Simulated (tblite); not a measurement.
## Ag$_{8}$H$_{8}$S$_{8}$: geometry relaxation (part 1 of 2)

System: Ag$_{8}$H$_{8}$S$_{8}$.
Method: GFN2-xTB geometry optimisation, gas phase (tblite 0.8.0).

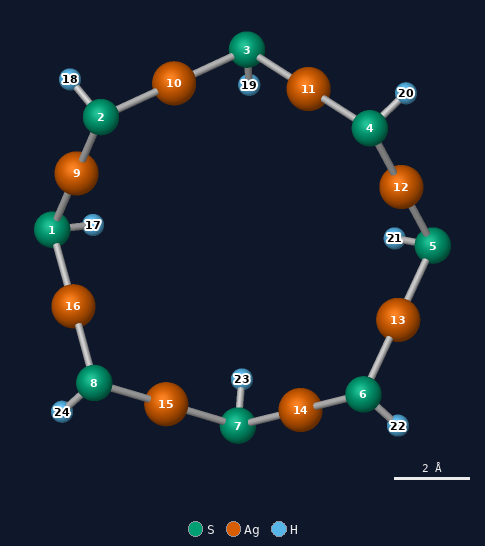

Figure 1. The input geometry (ball-and-stick view, seen at a tilt; atoms are numbered from 1 in the order of the input). Sticks mark near contacts. Bond lengths as drawn: Ag–S 2.41 to 2.43 Å and H–S 1.38 to 1.39 Å.

The input:
```
{"job": {"kind": "relax", "xc": "GFN2-xTB", "basis": "xTB"}, "charge": 0, "multiplicity": 1}
S      5.166200    -0.001800     1.171300
S      3.645100     3.655400    -1.625600
S      0.000700     5.163500     1.173900
S     -3.658000     3.657200    -1.624900
S     -5.171400    -0.001200     1.176300
S     -3.660600    -3.653300    -1.621300
S     -0.004400    -5.164100     1.169600
S      3.651700    -3.650100    -1.617200
Ag     4.407500     1.824300    -0.223300
Ag     1.819100     4.408500    -0.221300
Ag    -1.833000     4.408100    -0.225000
Ag    -4.416400     1.824400    -0.222900
Ag    -4.417300    -1.825700    -0.217900
Ag    -1.828700    -4.409900    -0.225600
Ag     1.819700    -4.404200    -0.222700
Ag     4.402900    -1.825800    -0.216600
H      4.151700     0.001900     2.114300
H      4.557600     4.559800    -1.123200
H     -0.005100     4.048700     1.983200
H     -4.565000     4.564100    -1.119500
H     -4.053800     0.003800     1.982200
H     -4.568700    -4.561700    -1.122400
H     -0.001100    -4.042300     1.987300
H      4.554500    -4.567500    -1.123700
```

The first line tells a small driver script what to run in tblite; the rest is the geometry in Å.

Run on 2 CPU threads, shared host.

Run as:
```bash
OMP_NUM_THREADS=2 python <driver script> task.json out
```

What the program printed:
```
step      E/eV     max force
  0   -1676.18513    1.083
  1   -1676.35555    0.619
  2   -1676.41940    0.189
  3   -1676.42485    0.169
  4   -1676.42950    0.164
  5   -1676.45474    0.223
  6   -1676.47943    0.319
  7   -1676.50688    0.338
  8   -1676.52594    0.275
  9   -1676.53887    0.254
 10   -1676.55322    0.296
 11   -1676.57290    0.319
 12   -1676.59226    0.340
 13   -1676.61635    0.432
 14   -1676.65772    0.481
 15   -1676.71696    0.701
 16   -1676.79800    0.736
 17   -1676.85850    0.431
 18   -1676.88336    0.321
 19   -1676.89794    0.306
 20   -1676.90924    0.315
 21   -1676.92240    0.285
 22   -1676.94343    0.194
 23   -1676.95632    0.159
 24   -1676.96171    0.143
 25   -1676.96540    0.125
 26   -1676.97325    0.168
 27   -1676.98829    0.283
 28   -1677.01618    0.459
 29   -1677.05469    0.620
 30   -1677.09175    0.673
 31   -1677.12358    0.556
 32   -1677.16162    0.529
 33   -1677.21131    0.575
 34   -1677.26897    0.633
 35   -1677.32086    0.647
 36   -1677.32959    0.938
 37   -1677.41199    0.586
 38   -1677.46937    0.511
 39   -1677.54372    0.470
 40   -1677.56889    0.479
 41   -1677.59556    0.423
 42   -1677.64364    0.506
 43   -1677.68006    0.445
 44   -1677.70319    0.267
 45   -1677.71122    0.160
 46   -1677.71571    0.145
 47   -1677.72135    0.214
 48   -1677.72854    0.220
 49   -1677.73404    0.146
 50   -1677.73748    0.174
 51   -1677.74039    0.148
 52   -1677.74341    0.128
 53   -1677.74583    0.091
 54   -1677.74709    0.073
 55   -1677.74778    0.068
 56   -1677.74846    0.063
 57   -1677.74932    0.061
 58   -1677.75017    0.061
 59   -1677.75083    0.059
 60   -1677.75129    0.049
 61   -1677.75165    0.044
 62   -1677.75194    0.040
 63   -1677.75211    0.022
 64   -1677.75221    0.020
 65   -1677.75230    0.021
 66   -1677.75242    0.035
 67   -1677.75256    0.038
 68   -1677.75268    0.025
 69   -1677.75277    0.021
 70   -1677.75284    0.020
```

Trajectory as extended XYZ (Å, eV, eV/Å), 20 of the 24 frames kept, from step=0 to step=70:
```
24
Properties=species:S:1:pos:R:3:forces:R:3 step=0 energy=-1676.18513
S     5.1662   -0.0018    1.1713   -0.6780   0.0160   0.7730
S     3.6451    3.6554   -1.6256    0.6500   0.6020   0.4100
S     0.0007    5.1635    1.1739   -0.0530  -0.7430   0.5700
S    -3.6580    3.6572   -1.6249   -0.6410   0.5970   0.3920
S    -5.1714   -0.0012    1.1763    0.7420   0.0180   0.5740
S    -3.6606   -3.6533   -1.6213   -0.6160  -0.6120   0.3860
S    -0.0044   -5.1641    1.1696    0.0080   0.8500   0.6710
S     3.6517   -3.6501   -1.6172    0.6170  -0.6360   0.3650
Ag    4.4075    1.8243   -0.2233   -0.1900  -0.0180  -0.0300
Ag    1.8191    4.4085   -0.2213   -0.0080  -0.1540  -0.0650
Ag   -1.8330    4.4081   -0.2250    0.0710  -0.1280  -0.0210
Ag   -4.4164    1.8244   -0.2229    0.1500  -0.0180  -0.0610
Ag   -4.4173   -1.8257   -0.2179    0.1510   0.0180  -0.0610
Ag   -1.8287   -4.4099   -0.2256    0.0200   0.1520  -0.0540
Ag    1.8197   -4.4042   -0.2227   -0.0270   0.1450  -0.0480
Ag    4.4029   -1.8258   -0.2166   -0.1750   0.0300  -0.0170
H     4.1517    0.0019    2.1143    0.7510  -0.0020  -0.7680
H     4.5576    4.5598   -1.1232   -0.6140  -0.6030  -0.3600
H    -0.0051    4.0487    1.9832    0.0070   0.7540  -0.5080
H    -4.5650    4.5641   -1.1195    0.5960  -0.5960  -0.3560
H    -4.0538    0.0038    1.9822   -0.7570  -0.0060  -0.5040
H    -4.5687   -4.5617   -1.1224    0.5950   0.5930  -0.3470
H    -0.0011   -4.0423    1.9873   -0.0060  -0.8700  -0.6000
H     4.5545   -4.5675   -1.1237   -0.5950   0.6130  -0.3440
24
Properties=species:S:1:pos:R:3:forces:R:3 step=1 energy=-1676.35555
S     5.1565   -0.0016    1.1824   -0.3560   0.0140   0.4300
S     3.6544    3.6640   -1.6197    0.3620   0.3190   0.2450
S     0.0000    5.1529    1.1820   -0.0430  -0.4130   0.3050
S    -3.6672    3.6657   -1.6193   -0.3540   0.3190   0.2330
S    -5.1608   -0.0009    1.1845    0.4130   0.0150   0.3080
S    -3.6694   -3.6621   -1.6158   -0.3350  -0.3320   0.2260
S    -0.0043   -5.1519    1.1792    0.0060   0.4900   0.3780
S     3.6605   -3.6592   -1.6120    0.3350  -0.3490   0.2080
Ag    4.4048    1.8241   -0.2237   -0.1800  -0.0300  -0.0130
Ag    1.8190    4.4063   -0.2222   -0.0160  -0.1470  -0.0530
Ag   -1.8320    4.4063   -0.2253    0.0660  -0.1270  -0.0180
Ag   -4.4143    1.8241   -0.2238    0.1440  -0.0230  -0.0490
Ag   -4.4151   -1.8254   -0.2188    0.1450   0.0240  -0.0490
Ag   -1.8284   -4.4077   -0.2263    0.0260   0.1460  -0.0430
Ag    1.8193   -4.4022   -0.2234   -0.0310   0.1400  -0.0390
Ag    4.4004   -1.8254   -0.2168   -0.1670   0.0380  -0.0040
H     4.1624    0.0018    2.1033    0.4130  -0.0010  -0.4470
H     4.5489    4.5512   -1.1284   -0.3270  -0.3200  -0.2030
H    -0.0050    4.0594    1.9760    0.0050   0.4140  -0.2550
H    -4.5565    4.5555   -1.1246    0.3150  -0.3150  -0.2010
H    -4.0646    0.0037    1.9750   -0.4170  -0.0040  -0.2530
H    -4.5602   -4.5533   -1.1274    0.3150   0.3130  -0.1940
H    -0.0012   -4.0548    1.9787   -0.0050  -0.4990  -0.3220
H     4.5460   -4.5588   -1.1286   -0.3140   0.3280  -0.1910
24
Properties=species:S:1:pos:R:3:forces:R:3 step=2 energy=-1676.41940
S     5.1450   -0.0012    1.1963    0.1560   0.0110  -0.1060
S     3.6661    3.6743   -1.6118   -0.0760  -0.1100  -0.0080
S    -0.0014    5.1395    1.1919   -0.0250   0.0840  -0.0910
S    -3.6787    3.6760   -1.6117    0.0790  -0.1000  -0.0110
S    -5.1474   -0.0004    1.1945   -0.0830   0.0100  -0.0910
S    -3.6802   -3.6728   -1.6085    0.0870   0.0890  -0.0170
S    -0.0041   -5.1361    1.1914    0.0010  -0.1010  -0.0950
S     3.6714   -3.6705   -1.6052   -0.0910   0.0850  -0.0300
Ag    4.3990    1.8231   -0.2241   -0.1640  -0.0460   0.0100
Ag    1.8185    4.4015   -0.2239   -0.0300  -0.1360  -0.0320
Ag   -1.8298    4.4022   -0.2259    0.0580  -0.1250  -0.0140
Ag   -4.4096    1.8234   -0.2254    0.1330  -0.0340  -0.0310
Ag   -4.4104   -1.8247   -0.2204    0.1340   0.0350  -0.0310
Ag   -1.8276   -4.4030   -0.2277    0.0370   0.1360  -0.0230
Ag    1.8183   -4.3976   -0.2247   -0.0370   0.1320  -0.0240
Ag    4.3950   -1.8242   -0.2170   -0.1540   0.0500   0.0150
H     4.1758    0.0018    2.0889   -0.1230   0.0010   0.0580
H     4.5383    4.5408   -1.1350    0.1080   0.1100   0.0360
H    -0.0049    4.0729    1.9677    0.0020  -0.0960   0.1220
H    -4.5463    4.5453   -1.1311   -0.1080   0.1070   0.0350
H    -4.0781    0.0035    1.9668    0.0950  -0.0020   0.1240
H    -4.5500   -4.5431   -1.1337   -0.1050  -0.1070   0.0370
H    -0.0013   -4.0709    1.9683   -0.0030   0.1070   0.1290
H     4.5358   -4.5481   -1.1348    0.1090  -0.1010   0.0400
24
Properties=species:S:1:pos:R:3:forces:R:3 step=4 energy=-1676.42950
S     5.1496   -0.0008    1.1932    0.0050   0.0100   0.0260
S     3.6640    3.6711   -1.6119    0.0390   0.0080   0.0410
S    -0.0022    5.1418    1.1892   -0.0180  -0.0520   0.0090
S    -3.6764    3.6732   -1.6119   -0.0310   0.0180   0.0390
S    -5.1496   -0.0001    1.1918    0.0540   0.0090   0.0060
S    -3.6778   -3.6703   -1.6089   -0.0270  -0.0250   0.0310
S    -0.0040   -5.1389    1.1886    0.0010   0.0530   0.0140
S     3.6688   -3.6681   -1.6061    0.0250  -0.0280   0.0230
Ag    4.3934    1.8215   -0.2237   -0.1560  -0.0510   0.0120
Ag    1.8174    4.3969   -0.2250   -0.0380  -0.1300  -0.0250
Ag   -1.8279    4.3979   -0.2264    0.0550  -0.1230  -0.0150
Ag   -4.4051    1.8221   -0.2264    0.1270  -0.0400  -0.0240
Ag   -4.4058   -1.8234   -0.2214    0.1280   0.0420  -0.0250
Ag   -1.8262   -4.3983   -0.2285    0.0420   0.1300  -0.0180
Ag    1.8170   -4.3931   -0.2255   -0.0410   0.1270  -0.0200
Ag    4.3897   -1.8224   -0.2164   -0.1470   0.0510   0.0140
H     4.1722    0.0018    2.0903    0.0210   0.0010  -0.0700
H     4.5414    4.5441   -1.1340   -0.0090  -0.0070  -0.0230
H    -0.0048    4.0702    1.9715    0.0020   0.0390   0.0240
H    -4.5495    4.5485   -1.1302    0.0060  -0.0080  -0.0230
H    -4.0754    0.0035    1.9707   -0.0400  -0.0020   0.0260
H    -4.5531   -4.5463   -1.1327    0.0090   0.0070  -0.0210
H    -0.0014   -4.0679    1.9722   -0.0040  -0.0430   0.0180
H     4.5391   -4.5511   -1.1337   -0.0060   0.0150  -0.0180
24
Properties=species:S:1:pos:R:3:forces:R:3 step=5 energy=-1676.45474
S     5.1604    0.0014    1.1908   -0.1800   0.0020   0.1120
S     3.6649    3.6653   -1.6060    0.1410   0.1320   0.0260
S    -0.0067    5.1398    1.1851    0.0270  -0.1930   0.0880
S    -3.6761    3.6693   -1.6066   -0.1180   0.1500   0.0320
S    -5.1472    0.0019    1.1873    0.2010  -0.0030   0.0730
S    -3.6761   -3.6683   -1.6049   -0.1370  -0.1390   0.0190
S    -0.0037   -5.1375    1.1853   -0.0030   0.1930   0.0770
S     3.6666   -3.6669   -1.6043    0.1390  -0.1240   0.0360
Ag    4.3610    1.8118   -0.2218   -0.1060  -0.0770   0.0390
Ag    1.8107    4.3700   -0.2309   -0.0770  -0.0950   0.0190
Ag   -1.8164    4.3727   -0.2294    0.0340  -0.1120  -0.0140
Ag   -4.3786    1.8147   -0.2321    0.0940  -0.0730   0.0180
Ag   -4.3792   -1.8157   -0.2273    0.0950   0.0740   0.0150
Ag   -1.8184   -4.3714   -0.2328    0.0690   0.0970   0.0180
Ag    1.8092   -4.3668   -0.2301   -0.0610   0.1000   0.0080
Ag    4.3592   -1.8124   -0.2137   -0.1080   0.0610   0.0230
H     4.1676    0.0020    2.0837    0.1580   0.0010  -0.1570
H     4.5468    4.5499   -1.1352   -0.1260  -0.1310  -0.0600
H    -0.0044    4.0698    1.9822   -0.0020   0.1620  -0.0660
H    -4.5554    4.5540   -1.1315    0.1230  -0.1270  -0.0610
H    -4.0752    0.0030    1.9818   -0.1620   0.0000  -0.0630
H    -4.5583   -4.5519   -1.1335    0.1260   0.1240  -0.0590
H    -0.0022   -4.0677    1.9824   -0.0030  -0.1590  -0.0630
H     4.5450   -4.5553   -1.1339   -0.1250   0.1350  -0.0590
24
Properties=species:S:1:pos:R:3:forces:R:3 step=6 energy=-1676.47943
S     5.1707    0.0041    1.1899   -0.2990  -0.0090   0.1120
S     3.6686    3.6605   -1.5980    0.1710   0.1920  -0.0370
S    -0.0118    5.1338    1.1816    0.0760  -0.2580   0.1080
S    -3.6779    3.6673   -1.5993   -0.1350   0.2170  -0.0250
S    -5.1406    0.0043    1.1832    0.2730  -0.0170   0.0830
S    -3.6766   -3.6684   -1.5996   -0.1780  -0.1860  -0.0400
S    -0.0034   -5.1323    1.1828   -0.0070   0.2580   0.0780
S     3.6665   -3.6676   -1.6014    0.1860  -0.1460   0.0080
Ag    4.3184    1.7984   -0.2186   -0.0440  -0.1030   0.0680
Ag    1.8009    4.3345   -0.2380   -0.1140  -0.0550   0.0660
Ag   -1.8013    4.3392   -0.2334    0.0080  -0.0970  -0.0110
Ag   -4.3438    1.8041   -0.2389    0.0540  -0.1030   0.0650
Ag   -4.3442   -1.8048   -0.2344    0.0560   0.1050   0.0580
Ag   -1.8074   -4.3359   -0.2380    0.0930   0.0600   0.0560
Ag    1.7984   -4.3321   -0.2358   -0.0780   0.0670   0.0410
Ag    4.3190   -1.7987   -0.2100   -0.0600   0.0660   0.0300
H     4.1647    0.0023    2.0725    0.2140   0.0020  -0.1570
H     4.5511    4.5548   -1.1377   -0.1780  -0.1940  -0.0550
H    -0.0039    4.0723    1.9945   -0.0060   0.2050  -0.0970
H    -4.5604    4.5587   -1.1342    0.1780  -0.1850  -0.0570
H    -4.0780    0.0025    1.9946   -0.2050   0.0020  -0.0950
H    -4.5626   -4.5567   -1.1356    0.1790   0.1790  -0.0560
H    -0.0031   -4.0705    1.9938   -0.0030  -0.1910  -0.0840
H     4.5501   -4.5580   -1.1352   -0.1820   0.1900  -0.0580
24
Properties=species:S:1:pos:R:3:forces:R:3 step=7 energy=-1676.50688
S     5.1793    0.0074    1.1899   -0.3360  -0.0240   0.0250
S     3.6757    3.6571   -1.5890    0.1180   0.1740  -0.1400
S    -0.0171    5.1222    1.1784    0.1210  -0.2410   0.0650
S    -3.6819    3.6680   -1.5908   -0.0790   0.2040  -0.1270
S    -5.1279    0.0070    1.1789    0.2610  -0.0320   0.0340
S    -3.6797   -3.6712   -1.5940   -0.1400  -0.1530  -0.1370
S    -0.0031   -5.1215    1.1804   -0.0090   0.2430   0.0180
S     3.6689   -3.6704   -1.5979    0.1540  -0.0870  -0.0600
Ag    4.2630    1.7792   -0.2133    0.0250  -0.1130   0.0890
Ag    1.7865    4.2879   -0.2460   -0.1340  -0.0150   0.1060
Ag   -1.7819    4.2945   -0.2388   -0.0250  -0.0770  -0.0060
Ag   -4.2981    1.7887   -0.2465    0.0150  -0.1190   0.1060
Ag   -4.2981   -1.7889   -0.2424    0.0160   0.1200   0.0960
Ag   -1.7916   -4.2891   -0.2437    0.1010   0.0200   0.0880
Ag    1.7831   -4.2863   -0.2424   -0.0820   0.0320   0.0700
Ag    4.2662   -1.7800   -0.2046   -0.0040   0.0580   0.0300
H     4.1640    0.0026    2.0563    0.1760   0.0030  -0.0610
H     4.5541    4.5583   -1.1416   -0.1620  -0.1880  -0.0030
H    -0.0035    4.0784    2.0091   -0.0100   0.1610  -0.0620
H    -4.5644    4.5619   -1.1383    0.1640  -0.1730  -0.0080
H    -4.0845    0.0019    2.0099   -0.1610   0.0050  -0.0620
H    -4.5655   -4.5602   -1.1388    0.1630   0.1640  -0.0080
H    -0.0044   -4.0768    2.0076   -0.0020  -0.1400  -0.0400
H     4.5541   -4.5587   -1.1376   -0.1690   0.1750  -0.0130
24
Properties=species:S:1:pos:R:3:forces:R:3 step=8 energy=-1676.52594
S     5.1801    0.0093    1.1895   -0.2570  -0.0350  -0.0930
S     3.6822    3.6571   -1.5853    0.0060   0.0780  -0.2090
S    -0.0187    5.1103    1.1768    0.1290  -0.1450  -0.0210
S    -3.6856    3.6714   -1.5875    0.0180   0.1030  -0.2060
S    -5.1148    0.0084    1.1759    0.1620  -0.0400  -0.0430
S    -3.6837   -3.6753   -1.5927   -0.0380  -0.0520  -0.2050
S    -0.0031   -5.1101    1.1785   -0.0080   0.1540  -0.0620
S     3.6728   -3.6733   -1.5969    0.0550   0.0220  -0.1200
Ag    4.2235    1.7635   -0.2080    0.0550  -0.0850   0.0750
Ag    1.7737    4.2540   -0.2499   -0.1120  -0.0020   0.1080
Ag   -1.7684    4.2608   -0.2427   -0.0470  -0.0620  -0.0030
Ag   -4.2648    1.7755   -0.2502    0.0030  -0.0930   0.1060
Ag   -4.2645   -1.7754   -0.2466    0.0030   0.0960   0.0950
Ag   -1.7785   -4.2550   -0.2463    0.0760   0.0070   0.0850
Ag    1.7707   -4.2526   -0.2459   -0.0610   0.0190   0.0720
Ag    4.2281   -1.7656   -0.2003    0.0250   0.0340   0.0150
H     4.1659    0.0029    2.0444    0.0570   0.0030   0.0810
H     4.5540    4.5580   -1.1440   -0.0850  -0.1140   0.0640
H    -0.0033    4.0850    2.0191   -0.0100   0.0520   0.0270
H    -4.5649    4.5617   -1.1409    0.0900  -0.0970   0.0580
H    -4.0913    0.0015    2.0203   -0.0520   0.0060   0.0240
H    -4.5653   -4.5604   -1.1409    0.0870   0.0880   0.0560
H    -0.0053   -4.0832    2.0173   -0.0010  -0.0370   0.0450
H     4.5545   -4.5567   -1.1391   -0.0960   0.1000   0.0510
24
Properties=species:S:1:pos:R:3:forces:R:3 step=18 energy=-1676.88336
S     4.9167   -0.0344    1.0984   -0.1790   0.1600   0.0330
S     3.6158    3.6139   -1.7452    0.0730  -0.0220  -0.0410
S     0.0170    4.8573    1.1308   -0.0870  -0.2250  -0.0130
S    -3.6550    3.6611   -1.8011    0.0680  -0.0700   0.2050
S    -4.8784   -0.0166    1.1464    0.2930   0.0770  -0.1040
S    -3.6498   -3.6478   -1.7776    0.0090   0.0110   0.0350
S    -0.0020   -4.8541    1.1322   -0.0390   0.2220  -0.0430
S     3.6434   -3.5824   -1.7345   -0.0410  -0.1520  -0.1160
Ag    3.8306    1.7188   -0.2400    0.0600  -0.1040   0.0330
Ag    1.7167    3.8076   -0.2777   -0.1060   0.0490   0.1510
Ag   -1.7271    3.8214   -0.2816    0.0330   0.0480   0.0370
Ag   -3.8231    1.7314   -0.2856   -0.0750  -0.0970   0.0920
Ag   -3.8237   -1.7239   -0.2941   -0.0660   0.0960   0.1320
Ag   -1.7375   -3.8159   -0.2827    0.1040  -0.0640   0.1100
Ag    1.7193   -3.8101   -0.2706   -0.0690  -0.0300   0.1140
Ag    3.8353   -1.7177   -0.2521    0.0260   0.0880   0.0820
H     4.1640    0.0038    2.1845   -0.0330  -0.0210  -0.0040
H     4.4303    4.3952   -1.0354   -0.0860  -0.0560  -0.0580
H    -0.0084    4.1268    2.2377    0.0120  -0.0230  -0.1430
H    -4.4411    4.4340   -1.0484    0.0780  -0.0690  -0.0940
H    -4.1301    0.0020    2.2422    0.0170  -0.0120  -0.1520
H    -4.4393   -4.4368   -1.0471    0.0790   0.0820  -0.0660
H    -0.0134   -4.1254    2.2400    0.0060   0.0300  -0.1370
H     4.4332   -4.3965   -1.0334   -0.0780   0.0830  -0.0520
```

Run time: the GFN2-xTB geometry optimisation behind this (24 atoms in its input) took 3.4 s of wall time on 2 threads of Arm Neoverse V2, with a peak memory of 0.16 GiB. The machine was shared with other jobs.
